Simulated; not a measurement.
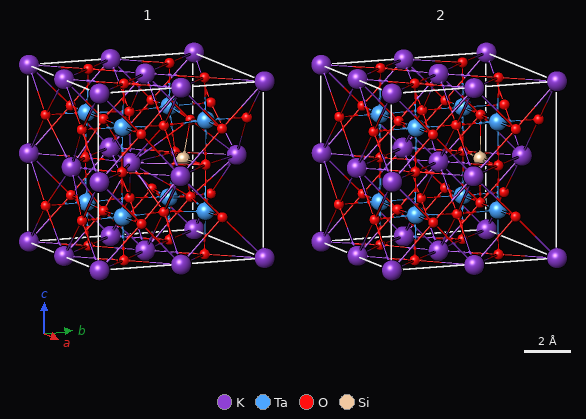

Two geometries of a defect cell of composition K8Ta8O24Si, drawn at one scale. One is the start of a relaxation, the other its converged end. A ball-and-stick model of the cell of the calculation (origin shifted), seen slightly off an axis.

Theory: DFT, PBEsol, PAW, plane waves. (plane-wave cutoff 420 eV; k-point mesh 1 × 1 × 1; mesh shifted by (0.25, 0.25, 0.25); collinear spin; atoms relaxed in a fixed cell; force threshold 0.03 eV/Å; at most 80 steps)

**Which one is relaxed?**

Structure 1 is the relaxed one. The atoms of the start lie slightly off their symmetric places, so part of the fall in energy undoes that. The energy falls by 6.042 eV per cell of the calculation in 12 geometry steps. The largest force component goes from 10 to 0.022 eV/Å. The largest move is that of a K atom, 0.72 Å along −b. By element the largest moves are K 0.72 Å, O 0.30 Å, Si 0.17 Å, Ta 0.12 Å. The lattice vectors keep their values. Near-neighbour distances that change, for instance: K–K 3.947 → 2.852 Å, K–Ta 3.458 → 4.027 Å, K–Si 1.979 → 2.540 Å, K–O 2.830 → 3.367 Å. Among the angles between lasting bonds that change: K–O–Ta 90.1° → 111.5°, K–O–K 90.2° → 69.0°, K–O–Ta 90.8° → 111.2°. The program noted that the starting moments weren't kept.

Limits of the set-up: the periodic images lie only 8.0 Å apart, so the values are limited by the cell's size.

Cost: the PBEsol relaxation behind this (41 atoms in its input) took 2.9 min (wall time) on 7 threads of Arm Neoverse V2. Launch command: `dft run in.yaml --threads 7 --pin off --max-ram 13300MiB --runs-dir r --events-out ev --progress --plain`. The host was shared, so the time is rough. The program was a development build.
